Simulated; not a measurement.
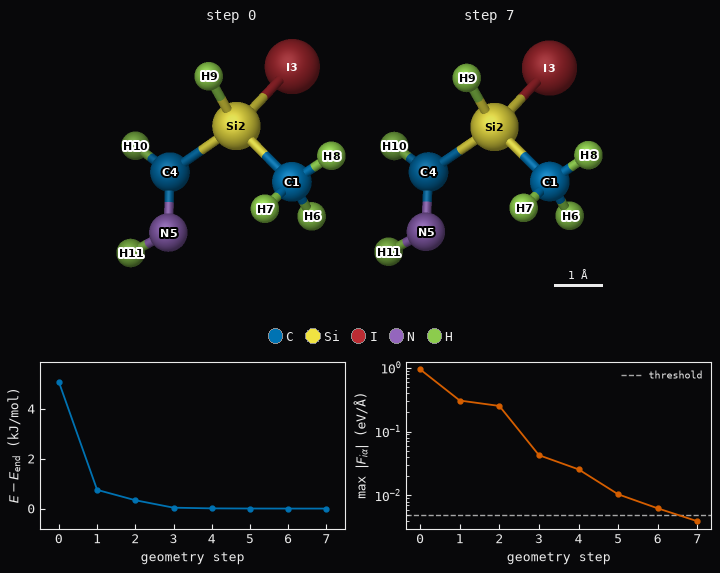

First and last geometry of a relaxation of C$_{2}$H$_{6}$INSi, with the history of the run. A ball-and-stick model, seen at a tilt.

The start comes from PBE-D4/def2-SVP.

These are results of RKS PBE0-D4/def2-TZVP, not measurements.

Input file:
```yaml
crystal:
  periodic: [false, false, false]
  atoms:
    - {symbol: C, position_ang: [-0.295982, 1.536510, -0.463227]}
    - {symbol: Si, position_ang: [0.196057, 0.254353, 0.810530]}
    - {symbol: I, position_ang: [-1.546827, 0.027483, 2.568441]}
    - {symbol: C, position_ang: [0.354391, -1.460895, 0.000560]}
    - {symbol: N, position_ang: [0.209377, -1.522039, -1.274696]}
    - {symbol: H, position_ang: [-1.248729, 1.240292, -0.943563]}
    - {symbol: H, position_ang: [0.484677, 1.579426, -1.250012]}
    - {symbol: H, position_ang: [-0.412300, 2.537499, -0.004758]}
    - {symbol: H, position_ang: [1.467773, 0.602019, 1.537343]}
    - {symbol: H, position_ang: [0.549329, -2.351593, 0.651607]}
    - {symbol: H, position_ang: [0.307534, -2.500054, -1.611727]}
basis:
  gaussian: {orbitals: def2-TZVP}
hamiltonian: {xc: pbe0, dispersion: d4}
relax: {f_tol: 0.005, max_steps: 150}
```

Command:
```bash
dft run in.yaml --threads 4 --pin off --events-out ev --progress --plain --max-ram 10444MiB
```

Q: What do the curves and the structures tell?

A: It converged. The largest move after the best rigid fit is that of I3, 0.041 Å. Largest moves by element: I 0.041 Å, H 0.039 Å, N 0.025 Å, Si 0.020 Å, C 0.011 Å. Among the contacts that change: Si2–I3 2.486 → 2.455 Å, C1–Si2 1.873 → 1.852 Å, C4–H10 1.120 → 1.100 Å, Si2–H9 1.505 → 1.486 Å. Over 7 geometry steps the energy falls by 5.07 kJ/mol. The largest force component goes from 0.94 to 0.0039 eV/Å. Cost: 31 s on 4 threads of Intel Xeon @ 2.80GHz, on a shared host.
